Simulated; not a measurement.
Run report: AlNH6O2, geometry relaxation (part 1 of 2)

AlNH6O2, computed with RHF/def2-SVP.

The input holds or restrains some coordinates. It belongs to a series of runs on one base structure; here: pulled along the bonds that form and break, towards end A. Figures and captions count atoms from 1; the log counts them from 0 in places.

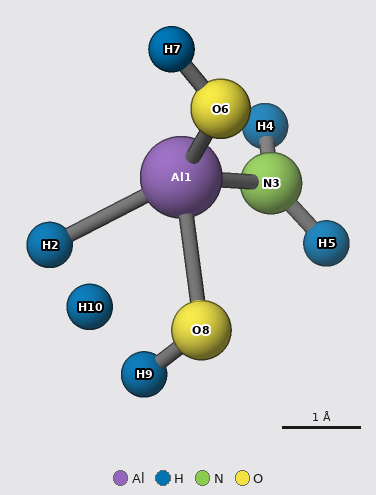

Fig. 1: The starting structure (ball-and-stick view, seen at a tilt; atoms are numbered from 1 in the order of the input). Sticks mark near contacts. Bond lengths as drawn: Al–H 1.91 Å, Al–N 1.92 Å, Al–O 1.78 to 2.08 Å, H–N 1.06 Å and H–O 1.01 Å.

**Summary**

| quantity | value |
| --- | --- |
| outcome | converged under the restraints of the input |
| total energy | −12229.7800 eV |
| mean-field energy | −12229.7800 eV |
| largest force (length of the vector) at the end, held atoms and coordinates included | 1.427 eV/Å |
| hardware | 1 thread of Arm Neoverse V1, 24 GiB of memory available, shared host |
| wall time | 22 s |
| peak memory | 0.15 GiB |

**Input**
```yaml
crystal:
  periodic: [false, false, false]
  atoms:
    - { symbol: Al, position_ang: [0.0, 0.0, 0.0] }
    - { symbol: H, position_ang: [0.0, 0.0, 1.91] }
    - { symbol: "N", position_ang: [1.6627, 0.0, -0.96] }
    - { symbol: H, position_ang: [2.1293, -0.9179, -1.2118] }
    - { symbol: H, position_ang: [2.1141, 0.9179, -1.2382] }
    - { symbol: O, position_ang: [-1.5415, 0.0, -0.89] }
    - { symbol: H, position_ang: [-2.0512, -0.8467, -0.6815] }
    - { symbol: O, position_ang: [0.0932, 1.9717, 0.6559] }
    - { symbol: H, position_ang: [0.4919, 2.0, 1.5834] }
    - { symbol: H, position_ang: [0.0471, 0.9963, 1.8084] }
basis:
  gaussian: { orbitals: def2-SVP }
hamiltonian:
  xc: hf
relax:
  f_tol: 0.15
  max_steps: 25
  restrain:
    - { distance: [0, 7], at: 2.98, k: 30.0 }
    - { distance: [9, 1], at: 1.86, k: 30.0 }
    - { distance: [0, 1], at: 1.56, k: 30.0 }
    - { distance: [9, 7], at: 1.01, k: 30.0 }
output:
  orbitals: {}
```

Run as:
```bash
dft run input.yaml --threads 1 --pin off --max-ram 2048MiB --backend cpu --events-out ev --progress --plain --runs-dir out
```

**Log**
```
The last accepted step is kept in [file] (removed where the run ends without a failure and the disk answers)
Engine: dft, aarch64-unknown-linux-gnu
Functional definition: HF
  exchange = exact_x
  correlation = 0
936 factors; integrals over basis functions are off by at most 3.5e-4 eV
mean field evaluation 1: about -12218.3976 eV, gradient 5.8e1 eV
mean field evaluation 2: about -12218.4421 eV, gradient 5.8e1 eV
mean field evaluation 4: about -12225.5745 eV, gradient 3.9e0 eV
mean field evaluation 8: about -12225.6406 eV, gradient 4.1e-1 eV
mean field -12225.64163003 eV, -449.2840430661 hartree, gradient 2.3e-5 eV, S^2 0.000000; 0 other end points of the search recorded, 0 dependent functions left out
the calculation of the forces begins
reference -12225.64163003 eV, -449.2840430661 hartree; 21, 21 occupied and 69, 69 virtual orbitals, 936 factors
relax step   1: F+E_penalty+E_count = -12225.64163003 eV  Δ(F+E_penalty+E_count) = +0.000e0 eV  max|allowed force component| = 5.239e0 eV/Å  E_restraint = 28.77297340 eV  max|allowed force component, restraints' pulls added| = 3.206e1 eV/Å  Δτ_max = 0.0000 Å  (38 SCF iters, accepted)
  distance Al 0 - O 7 = 2.0800 Å
  distance H 9 - H 1 = 1.0026 Å
  distance Al 0 - H 1 = 1.9100 Å
  distance H 9 - O 7 = 1.5106 Å
these checks for a lower state are left out or cut short: starts, cluster_reference, orbital_swaps, neighbouring_geometries, increment
936 factors; integrals over basis functions are off by at most 1.2e-3 eV
mean field evaluation 16: about -12225.3341 eV, gradient 1.3e-2 eV
mean field -12225.40737748 eV, -449.2754344438 hartree, gradient 3.1e-5 eV, S^2 0.000000; 0 other end points of the search recorded, 0 dependent functions left out
[... from here on the field's lines of each further geometry are left out, up to the last ...]
relax step   2: F+E_penalty+E_count = -12225.40737748 eV  Δ(F+E_penalty+E_count) = +2.343e-1 eV  max|allowed force component| = 4.201e0 eV/Å  E_restraint = 13.03666710 eV  max|allowed force component, restraints' pulls added| = 2.133e1 eV/Å  Δτ_max = 0.1992 Å  (43 SCF iters, accepted)
relax step   3: F+E_penalty+E_count = -12226.28053822 eV  Δ(F+E_penalty+E_count) = -8.732e-1 eV  max|allowed force component| = 4.549e0 eV/Å  E_restraint = 3.90509481 eV  max|allowed force component, restraints' pulls added| = 8.791e0 eV/Å  Δτ_max = 0.1949 Å  (33 SCF iters, accepted)
relax step   4: F+E_penalty+E_count = -12227.96111404 eV  Δ(F+E_penalty+E_count) = -1.681e0 eV  max|allowed force component| = 3.002e0 eV/Å  E_restraint = 0.33079187 eV  max|allowed force component, restraints' pulls added| = 3.467e0 eV/Å  Δτ_max = 0.1945 Å  (32 SCF iters, accepted)
relax step   5: F+E_penalty+E_count = -12228.93689553 eV  Δ(F+E_penalty+E_count) = -9.758e-1 eV  max|allowed force component| = 2.652e0 eV/Å  E_restraint = 0.07475996 eV  max|allowed force component, restraints' pulls added| = 2.558e0 eV/Å  Δτ_max = 0.1942 Å  (32 SCF iters, accepted)
relax step   6: F+E_penalty+E_count = -12229.24543924 eV  Δ(F+E_penalty+E_count) = -3.085e-1 eV  max|allowed force component| = 2.114e0 eV/Å  E_restraint = 0.05470677 eV  max|allowed force component, restraints' pulls added| = 1.406e0 eV/Å  Δτ_max = 0.1999 Å  (32 SCF iters, accepted)
relax step   7: F+E_penalty+E_count = -12229.27257173 eV  Δ(F+E_penalty+E_count) = -2.713e-2 eV  max|allowed force component| = 2.408e0 eV/Å  E_restraint = 0.01700161 eV  max|allowed force component, restraints' pulls added| = 2.266e0 eV/Å  Δτ_max = 0.1972 Å  (31 SCF iters, accepted)
relax step   8: F+E_penalty+E_count = -12229.51640823 eV  Δ(F+E_penalty+E_count) = -2.438e-1 eV  max|allowed force component| = 1.674e0 eV/Å  E_restraint = 0.02338018 eV  max|allowed force component, restraints' pulls added| = 7.667e-1 eV/Å  Δτ_max = 0.2000 Å  (30 SCF iters, accepted)
relax step   9: F+E_penalty+E_count = -12229.62258008 eV  Δ(F+E_penalty+E_count) = -1.062e-1 eV  max|allowed force component| = 1.513e0 eV/Å  E_restraint = 0.02381433 eV  max|allowed force component, restraints' pulls added| = 4.287e-1 eV/Å  Δτ_max = 0.2000 Å  (30 SCF iters, accepted)
relax step  10: F+E_penalty+E_count = -12229.70502587 eV  Δ(F+E_penalty+E_count) = -8.245e-2 eV  max|allowed force component| = 1.544e0 eV/Å  E_restraint = 0.02235959 eV  max|allowed force component, restraints' pulls added| = 3.352e-1 eV/Å  Δτ_max = 0.2000 Å  (30 SCF iters, accepted)
relax step  11: F+E_penalty+E_count = -12229.75903194 eV  Δ(F+E_penalty+E_count) = -5.401e-2 eV  max|allowed force component| = 1.450e0 eV/Å  E_restraint = 0.02400682 eV  max|allowed force component, restraints' pulls added| = 2.413e-1 eV/Å  Δτ_max = 0.2000 Å  (30 SCF iters, accepted)
relax step  12: F+E_penalty+E_count = -12229.77870246 eV  Δ(F+E_penalty+E_count) = -1.967e-2 eV  max|allowed force component| = 1.322e0 eV/Å  E_restraint = 0.02652514 eV  max|allowed force component, restraints' pulls added| = 1.853e-1 eV/Å  Δτ_max = 0.2000 Å  (30 SCF iters, accepted)
relax step  13: F+E_penalty+E_count = -12229.78372163 eV  Δ(F+E_penalty+E_count) = -5.019e-3 eV  max|allowed force component| = 1.057e0 eV/Å  E_restraint = 0.03437365 eV  max|allowed force component, restraints' pulls added| = 4.028e-1 eV/Å  Δτ_max = 0.0713 Å  (30 SCF iters, rejected (line search))
the calculation of the forces begins
reference -12229.78001888 eV, -449.4361260511 hartree; 21, 21 occupied and 69, 69 virtual orbitals, 937 factors
relax step  14: F+E_penalty+E_count = -12229.78001888 eV  Δ(F+E_penalty+E_count) = -1.316e-3 eV  max|allowed force component| = 1.347e0 eV/Å  E_restraint = 0.02573773 eV  max|allowed force component, restraints' pulls added| = 3.845e-2 eV/Å  Δτ_max = 0.0356 Å  (31 SCF iters, accepted)
```

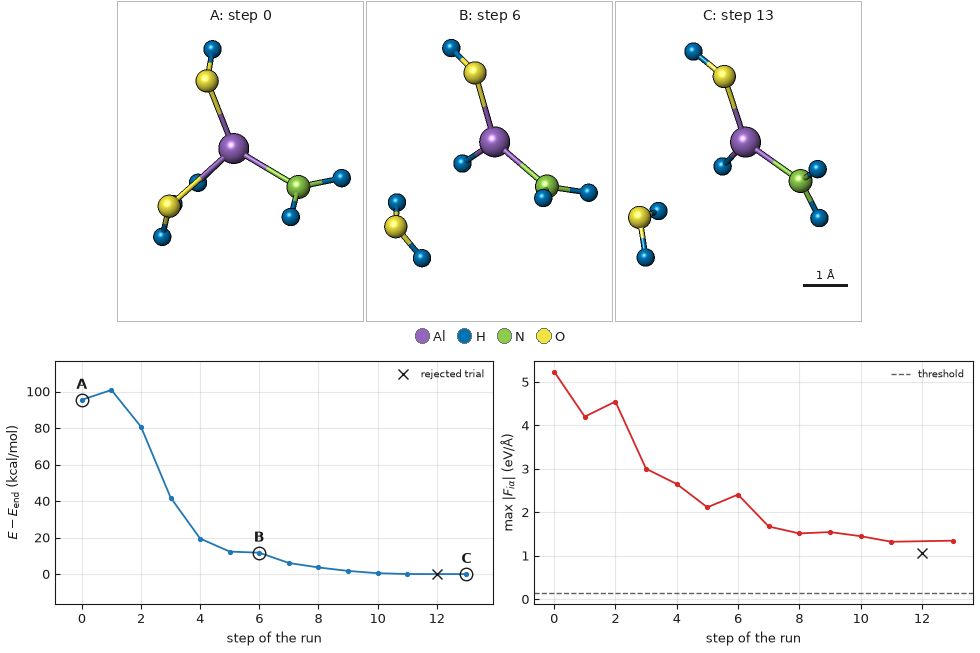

Fig. 2: Frames of the restrained relaxation (ball-and-stick view, seen at a tilt) above the curves, on which the letters mark them (the first geometry is step 0 here and step 1 in the log).

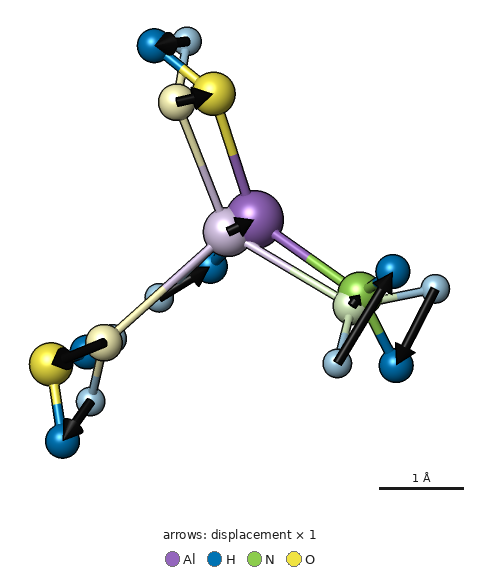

Fig. 3: Start (faint) and end (solid) with the displacements as black arrows, at true length (ball-and-stick view, seen at a tilt). The two geometries are laid on each other by the best rigid fit. Over 13 geometry steps the energy falls by 95.4 kcal/mol. The largest force component goes from 5.2 to 1.3 eV/Å. The line search rejected the trial step at point 12 (counted from 0) and went back. The largest move after the best rigid fit is that of H5, 1.28 Å. Largest moves by element: H 1.28 Å, O 0.93 Å, Al 0.35 Å, N 0.17 Å. Distances before and after: Al1–O8 2.080 → 2.972 Å, O8–H10 1.511 → 0.972 Å, Al1–H2 1.910 → 1.568 Å, Al1–N3 1.920 → 1.764 Å. New bonds form: O8–H10 (1.51 → 0.97 Å). Bonds break: Al1–O8 (2.08 → 2.97 Å). Among the angles that change: Al1–O6–H7 109.5° → 131.6°, H4–N3–H5 120.0° → 109.9°, Al1–N3–H4 120.0° → 125.4°. (Atoms are counted from 1 in the order of the input.)

```
  distance Al 0 - O 7 = 2.9717 Å
  distance H 9 - H 1 = 1.8710 Å
  distance Al 0 - H 1 = 1.5675 Å
  distance H 9 - O 7 = 0.9717 Å
937 factors; integrals over basis functions are off by at most 8.5e-4 eV
mean field -12229.78001888 eV, -449.4361260511 hartree, gradient 2.9e-5 eV, S^2 0.000000; 1 other end points of the search recorded, 0 dependent functions left out
the calculation of the forces begins
reference -12229.78001888 eV, -449.4361260511 hartree; 21, 21 occupied and 69, 69 virtual orbitals, 937 factors
Total energy: -12229.78001888 eV, -449.4361260511 hartree
Atom 0 at     0.071668    -0.297042    -0.152809 Å, force    -0.015769     0.233147    -0.093586 eV/Å
Atom 1 at     0.081853    -0.477793     1.404222 Å, force     0.016505    -0.342956     0.121604 eV/Å
Atom 2 at     1.609427    -0.197242    -1.010499 Å, force     0.011146    -0.003020     0.008630 eV/Å
Atom 3 at     2.515036    -0.254924    -0.587007 Å, force    -0.001952    -0.004510    -0.003866 eV/Å
Atom 4 at     1.702562    -0.073890    -2.000251 Å, force    -0.002288    -0.003003    -0.011928 eV/Å
Atom 5 at    -1.354020    -0.345632    -1.058398 Å, force    -0.005597    -0.000382     0.020041 eV/Å
Atom 6 at    -2.257076    -0.298276    -0.802463 Å, force     0.008580     0.004873    -0.010816 eV/Å
Atom 7 at    -0.110358     2.149709     1.523925 Å, force     0.161054    -1.219103     0.432940 eV/Å
Atom 8 at     0.698429     2.617427     1.676592 Å, force    -0.038446    -0.011682    -0.008795 eV/Å
Atom 9 at    -0.011919     1.298964     1.982889 Å, force    -0.133233     1.346636    -0.454224 eV/Å
Dipole moment:     0.334005     0.016939     0.291292 e Å
```

**Trajectory as extended XYZ (Å, eV, eV/Å), 11 of the 14 frames kept, from step=1 to step=14**
```
10
Properties=species:S:1:pos:R:3:forces:R:3 step=1 energy=-12225.64163
Al    0.0000    0.0000    0.0000    1.4955   5.2395  -2.0821
H     0.0000    0.0000    1.9100    0.0262   0.7212   0.0010
N     1.6627    0.0000   -0.9600   -0.9565  -1.5208   0.9836
H     2.1293   -0.9179   -1.2118   -0.5201   2.7007   0.1363
H     2.1141    0.9179   -1.2382   -0.8088  -2.4317   0.6677
O    -1.5415    0.0000   -0.8900    0.0292  -3.9289   2.4747
H    -2.0512   -0.8467   -0.6815    1.0811   2.7013  -1.0039
O     0.0932    1.9717    0.6559    0.5987  -2.4144   2.8110
H     0.4919    2.0000    1.5834    0.2116   2.1348  -2.6587
H     0.0471    0.9963    1.8084   -1.1567  -3.2017  -1.3296
```
